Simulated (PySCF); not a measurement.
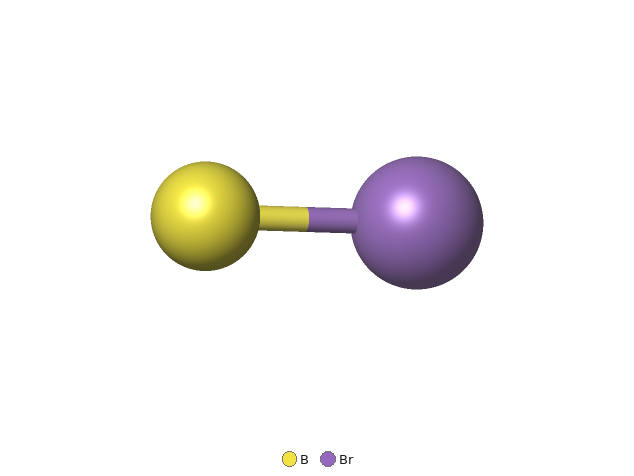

The computed structure is the end point of a GFN2-xTB optimisation. No frequency run is at hand to confirm it as a minimum. Method: PBE0/def2-SVPD, gas phase (PySCF 2.14.0). Excitations: vertical, linear response.

**Give the lowest vertical singlet excitation at this level.**

3.87 eV.

**What is the dipole moment?**

2.44 D.

**What is the HOMO energy (Kohn–Sham orbital)?**

−6.98 eV.

**What is the brightest of the 8 lowest singlets?**

6.65 eV.

The geometry is semi-empirical. Around B, Br such bond lengths and angles can be off by a tenth of an ångström or more and by several degrees, and values that hang on the shape move with them.

Time and hardware: the TDDFT PBE0/def2-SVPD run behind this (2 atoms in its input) took 1.3 s of wall time on one thread (processor not recorded).
